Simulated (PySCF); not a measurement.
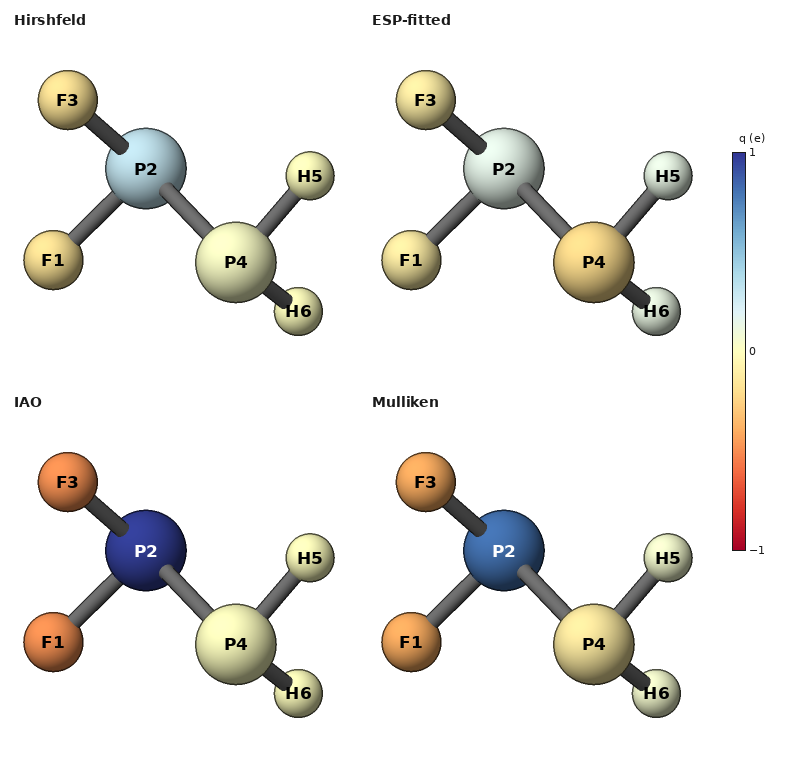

Atomic charges of one calculation by 4 schemes, on one colour scale. The computed structure is the end point of a GFN2-xTB optimisation. No frequency run is at hand to confirm it as a minimum. Level of theory: PBE0/pcSseg-1 (PySCF 2.14.0).

Question. On which atom do the schemes disagree most?

Answer. On P2 (from 0.15 to 0.97 e).

List the charges (e), one line for each set of equivalent atoms.

```tsv
atom	Hirshfeld	ESP-fitted	IAO	Mulliken
F1, F3	−0.17	−0.11	−0.48	−0.40
P2	0.31	0.15	0.97	0.80
P4	0.03	−0.21	0.00	−0.12
H5, H6	0.00	0.14	0.00	0.06
```

The geometry is semi-empirical. Around P such bond lengths and angles can be off by a tenth of an ångström or more and by several degrees, and values that hang on the shape move with them.

Timing: the PBE0/pcSseg-1 NMR shielding run behind this (6 atoms in its input) took 16 s of wall time on one thread (processor not recorded).
